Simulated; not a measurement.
**TaN/MgO/TiC: conductance against the thickness of the layer**

Wanted: T(E), the conductance and its decay constant for TaN/MgO/TiC. The lower electrode is TaN rock salt(111), the upper one TiC rock salt(111); the barrier is MgO rock salt(111) (O and O faces). In the first transport cell, after relaxation, the nearest pair of electrode and barrier is Ta–O at 1.94 Å, along the normal, at the lower face and C–O at 1.33 Å, along the normal, at the upper one. All share a net of side 3.125 Å, which strains the lower electrode by +0.0 %, the upper one by +2.1 % and the barrier by +4.0 %, against typed lattice constants near PBE's. The first steps treat the bulk electrodes alone.

Method: PBE DFT, plane waves, PAW files, in the first sound run; inputs show where later runs differ.

### Step 1. Set-up

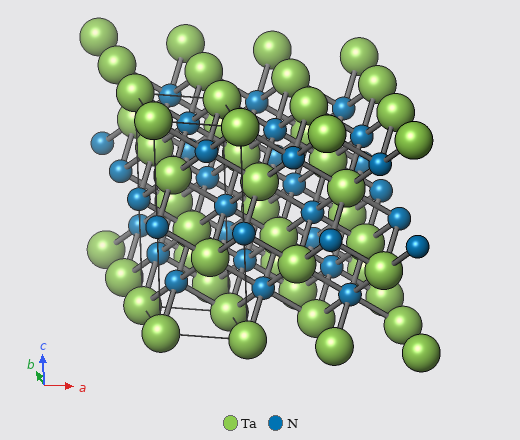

Start, viewed slightly off an axis; tantalum green, nitrogen blue. 3×3×1 cells are drawn. Bonds to atoms that aren't drawn are left out. Some periodic images of atoms are drawn too.

### Step 2. The strained electrode, electrode TaN rock salt(111)

The electrode is held to the junction's net and relaxed along the normal; its spacing is used for the ideal lead layers.

Contents of input.yaml:

```yaml
crystal:
  lattice:
    - [3.125, 0.0, 0.0]
    - [-1.5625, 2.7063293868, 0.0]
    - [0.0, 0.0, 7.6563709557]
  atoms:
    - { symbol: Ta, position: [0.0, 0.0, 0.0] }
    - { symbol: "N", position: [0.3333333333, 0.6666666667, 0.1666666667] }
    - { symbol: Ta, position: [0.6666666667, 0.3333333333, 0.3333333333] }
    - { symbol: "N", position: [0.0, 0.0, 0.5] }
    - { symbol: Ta, position: [0.3333333333, 0.6666666667, 0.6666666667] }
    - { symbol: "N", position: [0.6666666667, 0.3333333333, 0.8333333333] }
kpoints:
  mp_grid: { grid: [12, 12, 4] }
scf:
  occupations: { method: fermi_dirac, width: 0.1 }
  max_iter: 150
hamiltonian:
  xc: pbe
relax:
  f_tol: 0.01
  max_steps: 40
  cell: { fix: [a, b, angles] }
```

Launch:

```console
dft run input.yaml --threads 4 --pin off --max-ram 12288MiB --backend cpu --events-out ev --progress --plain --runs-dir out
```

Numbers of over 12 decimals in the logs are rounded to 6 here.

Output:

```text
Engine: dft, aarch64-unknown-linux-gnu
Pseudopotentials: kind: paw
Pseudopotential: Ta, paw, valence charge 13, recommended cutoff 420 eV (normal), Ta.paw
Pseudopotential: N, paw, valence charge 5, recommended cutoff 420 eV (normal), N.paw
Functional definition: PBE
  parameter kappa = 0.804
  parameter beta = 0.066725
  exchange = pbe_x(kappa = kappa, mu = beta*pi^2/3)
  correlation = pbe_c(beta = beta)
Crystal: 6 atoms, lattice volume = 64.752 Å³
Basis set: ecut = 420 eV, 1249 PW (Γ), exchange–correlation on 48×48×108 points (8 copies of the dense FFT grid, shifted against one another)
Bands: 33, of which v1, the nominal top of the filled ones, is band 27 counted from 1 (26 counted from 0)
Symmetry: 36 space group operations
Space group: R-3m (ITA 166), of the structure as read, at distance tolerance 4.0e-5 Å
k-points: 69 of 576
Non-local potential: Ta, projectors of the file, l = 0: 3, l = 1: 2, l = 2: 2, l = 3: 1
Non-local potential: N, projectors of the file, l = 0: 2, l = 1: 2, l = 2: 1
PAW form: soft (Blöchl's): semilocal exchange-correlation on the pseudo side does not see the compensation charge
PAW one-centre angular grid: Ta, 590 points (default); XC on 64 Gauss nodes
PAW one-centre angular grid: N, 110 points (default); XC on 64 Gauss nodes
Initial density: superposition of atomic densities (neutral atoms: chi_scale 0, normalization atom), corrected by the library's trained network
Initial wavefunctions: pseudopotential atomic-orbital guess
Functional: x = pbe(κ = 0.804, μ = 0.219515), c = pbe(β = 0.066725)
SCF iter   1: F=—  HF=-30953.796627 eV  |F-HF|=—  |Δ(HF+E_count)|=         —  Δρ=1.76e-3  dr2=9.64e-4  ethr=1.77e-3  ⟨swp⟩=5.5  Hψ=20017  notcnv=0  defer=12
automatic band count: the SCF goes on with 39 bands, as 33 were too few: the levels above may hold too much charge
preconditioner: auto → Kerker (q_TF=auto, 2.647 Å⁻¹)  [metal: Δε(μ)=0.038 eV  Ē_g=10.864 eV  σ=0.100 eV  W_gap=0.09  n_scr=24 (ndim 8)  ℏωp=25.3 eV  f_vac=0.000  D(μ)=2.42/eV (n_scr^D=24)]
SCF iter   2: F=—  HF=-30953.796590 eV  |F-HF|=—  |Δ(HF+E_count)|=   3.73e-5  Δρ=9.58e-4  dr2=2.17e-4  ethr=1.79e-6  ⟨swp⟩=2.1  Hψ=5112  notcnv=0  defer=11
SCF iter   3: F=—  HF=-30953.796950 eV  |F-HF|=—  |Δ(HF+E_count)|=   3.60e-4  Δρ=1.79e-4  dr2=1.54e-5  ethr=4.01e-7  ⟨swp⟩=2.0  Hψ=3438  notcnv=0  defer=11
SCF iter   4: F=—  HF=-30953.796990 eV  |F-HF|=—  |Δ(HF+E_count)|=   4.01e-5  Δρ=5.21e-5  dr2=1.12e-6  ethr=2.85e-8  ⟨swp⟩=2.3  Hψ=3474  notcnv=0  defer=11
iter 5 did not close the SCF: its close was put off for the readings that it lacked (scf_convergence_deferred on its scf_iter line)
SCF iter   5: F=-30953.796990 eV  HF=-30953.796990 eV  |F-HF|=8.75e-9  |Δ(HF+E_count)|=   2.25e-7  Δρ=6.37e-6  dr2=1.29e-8  ethr=2.07e-9  ⟨swp⟩=3.0  Hψ=4741  notcnv=0  defer=11
SCF iter   6: F=-30953.796990 eV  HF=-30953.796990 eV  |F-HF|=1.75e-10  |Δ(HF+E_count)|=   1.07e-8  Δρ=1.04e-6  dr2=2.74e-10  ethr=2.39e-11  ⟨swp⟩=2.0  Hψ=7657  notcnv=0
SCF 1 converged in 6 iterations: F = -30953.796990 eV  dr2 = 2.74e-10
  greatest PAW one-centre occupation: 0.999 electrons in one spin orbital (limit 2), on the Ta atom at site 4 (counted from 0), in its partial waves of l = 0
relax step   1: F+E_penalty+E_count = -30953.79699038 eV  Δ(F+E_penalty+E_count) = +0.000e0 eV  max|allowed force component| = 9.225e-27 eV/Å  Δτ_max = 0.0000 Å  P = -0.510 GPa  Ω = 64.752 Å³  fix = [a, b, alpha, beta, gamma]  reactions: a -0.257, b -0.257 GPa  (6 SCF iters, dr2 threshold 1.00e-7 eV, accepted)
Crystal: 6 atoms, lattice volume = 64.537 Å³
Bands: 39, of which v1, the nominal top of the filled ones, is band 27 counted from 1 (26 counted from 0)
Initial density: handed on by an earlier stage of this run
Initial wavefunctions: those handed on with the density
iter 1 solved again at ethr=5.65e-7 eV; its pass at ethr=3.10e-3 eV (dr2=3.05e-4 eV) is discarded
SCF iter   1: F=—  HF=-30953.798107 eV  |F-HF|=—  |Δ(HF+E_count)|=         —  Δρ=7.00e-4  dr2=3.19e-4  ethr=5.65e-7  ⟨swp⟩=2.5  Hψ=11198  notcnv=0
preconditioner: auto → Kerker (q_TF=auto, 2.648 Å⁻¹)  [metal: Δε(μ)=0.031 eV  Ē_g=10.907 eV  σ=0.100 eV  W_gap=0.08  n_scr=24 (ndim 8)  ℏωp=25.3 eV  f_vac=0.000  D(μ)=2.40/eV (n_scr^D=24)]
SCF iter   2: F=—  HF=-30953.798096 eV  |F-HF|=—  |Δ(HF+E_count)|=   1.11e-5  Δρ=3.39e-4  dr2=8.31e-5  ethr=5.65e-7  ⟨swp⟩=1.6  Hψ=2750  notcnv=0
SCF iter   3: F=—  HF=-30953.798069 eV  |F-HF|=—  |Δ(HF+E_count)|=   2.66e-5  Δρ=6.69e-5  dr2=3.70e-6  ethr=1.54e-7  ⟨swp⟩=2.5  Hψ=3419  notcnv=0
iter 4 did not close the SCF: its close was put off for the readings that it lacked (scf_convergence_deferred on its scf_iter line)
SCF iter   4: F=-30953.798068 eV  HF=-30953.798068 eV  |F-HF|=3.60e-8  |Δ(HF+E_count)|=   1.06e-6  Δρ=1.60e-5  dr2=9.88e-8  ethr=6.84e-9  ⟨swp⟩=2.5  Hψ=3903  notcnv=0
iter 5 did not close the SCF: its close was put off for the readings that it lacked (scf_convergence_deferred on its scf_iter line)
SCF iter   5: F=-30953.798068 eV  HF=-30953.798068 eV  |F-HF|=1.09e-10  |Δ(HF+E_count)|=   4.37e-9  Δρ=1.94e-6  dr2=1.57e-9  ethr=1.83e-10  ⟨swp⟩=2.2  Hψ=3625  notcnv=0
SCF iter   6: F=-30953.798068 eV  HF=-30953.798068 eV  |F-HF|=1.09e-11  |Δ(HF+E_count)|=  2.87e-10  Δρ=2.02e-7  dr2=2.10e-11  ethr=2.91e-12  ⟨swp⟩=1.0  Hψ=6755  notcnv=0
SCF 2 converged in 6 iterations: F = -30953.798068 eV  dr2 = 2.10e-11
relax step   2: F+E_penalty+E_count = -30953.79806828 eV  Δ(F+E_penalty+E_count) = -1.078e-3 eV  max|allowed force component| = 5.693e-27 eV/Å  Δτ_max = 0.0000 Å  P = +0.596 GPa  Ω = 64.537 Å³  energy of the carried Pulay correction = +6.702e-4 eV  fix = [a, b, alpha, beta, gamma]  reactions: a +0.687, b +0.687 GPa  (6 SCF iters, dr2 threshold 6.00e-7 eV, accepted)
Crystal: 6 atoms, lattice volume = 64.600 Å³
iter 1 solved again at ethr=4.87e-8 eV; its pass at ethr=3.10e-3 eV (dr2=2.63e-5 eV) is discarded
SCF iter   1: F=—  HF=-30953.797909 eV  |F-HF|=—  |Δ(HF+E_count)|=         —  Δρ=2.04e-4  dr2=2.73e-5  ethr=4.87e-8  ⟨swp⟩=2.5  Hψ=10861  notcnv=0
preconditioner: auto → Kerker (q_TF=auto, 2.648 Å⁻¹)  [metal: Δε(μ)=0.028 eV  Ē_g=10.895 eV  σ=0.100 eV  W_gap=0.07  n_scr=24 (ndim 8)  ℏωp=25.3 eV  f_vac=0.000  D(μ)=2.40/eV (n_scr^D=24)]
SCF iter   2: F=—  HF=-30953.797956 eV  |F-HF|=—  |Δ(HF+E_count)|=   4.72e-5  Δρ=9.88e-5  dr2=7.07e-6  ethr=4.87e-8  ⟨swp⟩=1.6  Hψ=2765  notcnv=0
iter 3 did not close the SCF: its close was put off for the readings that it lacked (scf_convergence_deferred on its scf_iter line)
SCF iter   3: F=-30953.797954 eV  HF=-30953.797954 eV  |F-HF|=1.68e-7  |Δ(HF+E_count)|=   2.26e-6  Δρ=1.96e-5  dr2=3.18e-7  ethr=1.31e-8  ⟨swp⟩=2.4  Hψ=3395  notcnv=0
iter 4 did not close the SCF: its close was put off for the readings that it lacked (scf_convergence_deferred on its scf_iter line)
SCF iter   4: F=-30953.797954 eV  HF=-30953.797954 eV  |F-HF|=3.02e-9  |Δ(HF+E_count)|=   9.26e-8  Δρ=4.64e-6  dr2=8.37e-9  ethr=5.88e-10  ⟨swp⟩=2.4  Hψ=3870  notcnv=0
iter 5 did not close the SCF: its close was put off for the readings that it lacked (scf_convergence_deferred on its scf_iter line)
SCF iter   5: F=-30953.797954 eV  HF=-30953.797954 eV  |F-HF|=1.82e-11  |Δ(HF+E_count)|=  4.69e-10  Δρ=5.61e-7  dr2=1.32e-10  ethr=1.55e-11  ⟨swp⟩=2.2  Hψ=3649  notcnv=0
SCF iter   6: F=-30953.797954 eV  HF=-30953.797954 eV  |F-HF|=1.09e-11  |Δ(HF+E_count)|=  2.18e-11  Δρ=5.75e-8  dr2=1.53e-12  ethr=1.00e-12  ⟨swp⟩=1.0  Hψ=5662  notcnv=0
SCF 3 converged in 6 iterations: F = -30953.797954 eV  dr2 = 1.53e-12
relax step   3: F+E_penalty+E_count = -30953.79795373 eV  Δ(F+E_penalty+E_count) = +1.146e-4 eV  max|allowed force component| = 1.375e-26 eV/Å  Δτ_max = 0.0000 Å  P = +0.273 GPa  Ω = 64.600 Å³  energy of the carried Pulay correction = +4.756e-4 eV  fix = [a, b, alpha, beta, gamma]  reactions: a +0.412, b +0.412 GPa  (6 SCF iters, dr2 threshold 4.32e-7 eV, accepted)
Initial wavefunctions: pseudopotential atomic-orbital guess (no wavefunctions were taken with the density)
iter 1 solved again at ethr=4.61e-8 eV; its pass at ethr=3.10e-3 eV (dr2=2.49e-5 eV) is discarded
SCF iter   1: F=—  HF=-30953.797525 eV  |F-HF|=—  |Δ(HF+E_count)|=         —  Δρ=1.38e-5  dr2=1.59e-8  ethr=4.61e-8  ⟨swp⟩=3.2  Hψ=17507  notcnv=0
preconditioner: auto → Kerker (q_TF=auto, 2.648 Å⁻¹)  [metal: Δε(μ)=0.027 eV  Ē_g=10.896 eV  σ=0.100 eV  W_gap=0.07  n_scr=24 (ndim 8)  ℏωp=25.3 eV  f_vac=0.000  D(μ)=2.40/eV (n_scr^D=24)]
SCF iter   2: F=—  HF=-30953.797576 eV  |F-HF|=—  |Δ(HF+E_count)|=   5.12e-5  Δρ=7.55e-6  dr2=4.06e-9  ethr=2.94e-11  ⟨swp⟩=2.3  Hψ=4689  notcnv=0
SCF iter   3: F=—  HF=-30953.797576 eV  |F-HF|=—  |Δ(HF+E_count)|=   1.36e-8  Δρ=6.51e-7  dr2=1.05e-10  ethr=7.51e-12  ⟨swp⟩=2.0  Hψ=3730  notcnv=0
iter 4 did not close the SCF: its close was put off for the readings that it lacked (scf_convergence_deferred on its scf_iter line)
SCF iter   4: F=-30953.797576 eV  HF=-30953.797576 eV  |F-HF|=7.28e-12  |Δ(HF+E_count)|=  5.46e-11  Δρ=1.47e-7  dr2=2.88e-12  ethr=1.00e-12  ⟨swp⟩=1.0  Hψ=2691  notcnv=0
iter 5 did not close the SCF: its close was put off for the readings that it lacked (scf_convergence_deferred on its scf_iter line)
SCF iter   5: F=-30953.797576 eV  HF=-30953.797576 eV  |F-HF|=7.28e-12  |Δ(HF+E_count)|=  7.28e-12  Δρ=2.34e-8  dr2=2.27e-13  ethr=1.00e-12  ⟨swp⟩=1.0  Hψ=2691  notcnv=0
iter 6 did not close the SCF: its close was put off for the readings that it lacked (scf_convergence_deferred on its scf_iter line)
SCF iter   6: F=-30953.797576 eV  HF=-30953.797576 eV  |F-HF|=1.09e-11  |Δ(HF+E_count)|=    0.00e0  Δρ=5.90e-9  dr2=2.00e-14  ethr=1.00e-12  ⟨swp⟩=1.0  Hψ=2691  notcnv=0
iter 7 did not close the SCF: its close was put off for the readings that it lacked (scf_convergence_deferred on its scf_iter line)
SCF iter   7: F=-30953.797576 eV  HF=-30953.797576 eV  |F-HF|=3.64e-12  |Δ(HF+E_count)|=  3.64e-12  Δρ=2.52e-9  dr2=2.31e-15  ethr=1.00e-12  ⟨swp⟩=1.0  Hψ=2691  notcnv=0
SCF iter   8: F=-30953.797576 eV  HF=-30953.797576 eV  |F-HF|=2.18e-11  |Δ(HF+E_count)|=  7.28e-12  Δρ=3.58e-10  dr2=7.08e-17  ethr=1.00e-12  ⟨swp⟩=1.0  Hψ=5660  notcnv=0
SCF 4 converged in 8 iterations: F = -30953.797576 eV  dr2 = 7.08e-17
relax step   4: F+E_penalty+E_count = -30953.79757632 eV  Δ(F+E_penalty+E_count) = +3.774e-4 eV  max|allowed force component| = 5.363e-28 eV/Å  Δτ_max = 0.0000 Å  P = +0.262 GPa  Ω = 64.600 Å³  fix = [a, b, alpha, beta, gamma]  reactions: a +0.406, b +0.406 GPa  stress off target by 2.43e-2 GPa on what of the cell is left free  SCF on the basis re-selected at this cell (its energy is not comparable with the rows above)  (8 SCF iters)
basis re-selected at this cell: Δ(F+E_penalty+E_count) = +3.774e-4 eV, ΔP = -0.011 GPa vs the last step (what re-selecting the basis moved, of the pressure what is left beyond the Pulay correction that the steps carried, after the strain that the cell walked since its last selection, with what the two solves' SCF thresholds leave and, on support functions, any second-order correction that the steps lacked; it is no m [...]
SCF converged after 8 iterations
Free energy (F): -30953.797576 eV
Harris-Foulkes:  -30953.797576 eV  (|F-HF|=2.18e-11)
Internal energy: -30953.717320 eV  (E = F + TS)
E sigma→0 (E₀):  -30953.757448 eV
Entropy (-TS):   -0.080257 eV (-13.376 meV/atom)
Fermi energy:    21.404148 eV
--- Per-component energies (eV) ---
  E_band       = -146.753419
  E_kinetic    = 1501.407392
  E_local      = -1775.215389  (includes V_loc(G=0)·N_el)
  E_nonlocal   = 179.489284
  E_hartree    = 596.340433
  E_xc         = -839.914233
  E_vxc        = -847.326766  (∫ρ·V_xc dr)
  E_paw        = -25572.698512  (= ΣΔE_a)
  E_vpaw       = -397.789273  (= ΣTr[D̂ρ^β])
  E_aug_tail   = 0.000466  (compensation charges beyond the density's cutoff)
  E_ewald      = -5043.126762
  E_smearing   = -0.080257  (= −TS)
  E_closure    = -0.000000  (closes the sum)
  Σ components = -30953.797576   (vs F -30953.797576, Δ=0.00e0)
--- Forces (eV/Å), atoms counted from 1 ---
  atom   1  Ta     0.00000000    -0.00000000     0.00000000
  atom   2  N      0.00000000     0.00000000     0.00000000
  atom   3  Ta     0.00000000     0.00000000     0.00000000
  atom   4  N      0.00000000     0.00000000     0.00000000
  atom   5  Ta     0.00000000    -0.00000000     0.00000000
  atom   6  N      0.00000000    -0.00000000     0.00000000
  max |Σ_I F_I| component: 6.23e-28 eV/Å
--- Stress (GPa, compression-positive) ---
        0.405565      -0.000000       0.000000
        0.000000       0.405565      -0.000000
        0.000000      -0.000000      -0.024333
  P = ⅓ Tr σ = 0.2623 GPa (2.623 kbar)
--- Relaxed structure (3 steps of the walk, 3 accepted, 1 SCFs on fresh bases) ---
  F+E_penalty+E_count = -30953.79757632 eV   max|allowed force component| = 5.363e-28 eV/Å   (the final SCF, on the basis selected at the relaxed cell)
  cell:  # Å, volume = 64.5995 Å³
    - [3.125000, 0, 0]
    - [-1.562500, 2.706329, 0]
    - [0, 0, 7.638333]
  atoms:
    - { symbol: Ta, position: [0, 0, 0] }
    - { symbol: N, position: [0.333333, 0.666667, 0.166667] }
    - { symbol: Ta, position: [0.666667, 0.333333, 0.333333] }
    - { symbol: N, position: [0, 0, 0.500000] }
    - { symbol: Ta, position: [0.333333, 0.666667, 0.666667] }
    - { symbol: N, position: [0.666667, 0.333333, 0.833333] }
```

Elapsed: 8.2 s, on 4 threads of Arm Neoverse V2, shared host; peak memory 0.48 GiB.

The steps of the relaxation:

```csv
step,energy less that of the first step (eV),largest force component (eV/Å),pressure (GPa),volume (Å³)
1,0.0000,0.0000,-0.51,64.75
2,-0.0011,0.0000,0.60,64.54
3,-0.0010,0.0000,0.27,64.60
4*,-0.0006,0.0000,0.26,64.60
```

Relaxation steps marked * repeat the geometry before them on a plane-wave basis chosen anew for their cell, so energy and pressure can jump there.

Forces are held to the 36 operations that the run works with; a distortion that breaks them can't arise in this run.

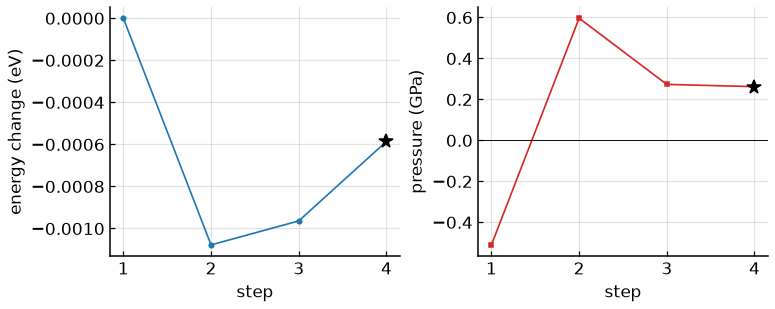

Energy and pressure along the relaxation. Stars mark steps on a basis chosen anew.

```csv
cell as run,before,after,change
a (Å),3.125,3.125,-0.0 %
b (Å),3.125,3.125,-0.0 %
c (Å),7.656,7.638,-0.2 %
volume (Å³/atom),10.79,10.77,-0.2 %
```

Final coordinates:

```xyz
6
Lattice="3.1250 0.0000 0.0000 -1.5625 2.7063 0.0000 0.0000 0.0000 7.6383" Properties=species:S:1:pos:R:3 pbc="T T T"
Ta    0.0000    0.0000    0.0000
N     0.0000    1.8042    1.2731
Ta    1.5625    0.9021    2.5461
N     0.0000    0.0000    3.8192
Ta    0.0000    1.8042    5.0922
N     1.5625    0.9021    6.3653
```

Numbers from this step:

```yaml
free_energy: -30953.7976 eV
fermi_energy: 21.40 eV
pressure: 0.2623 GPa
```

(Continued in part 2 of 8.)

[Logs are printed without paths, hosts, clocks, repeated set-up lines and the standing remarks that a program may print on its own settings, such as how far it seeks lower states.]

[Hosts, paths, dates, database ids (printed as entryN), source tags and the programs' standing remarks are cut or masked in the printed files.]
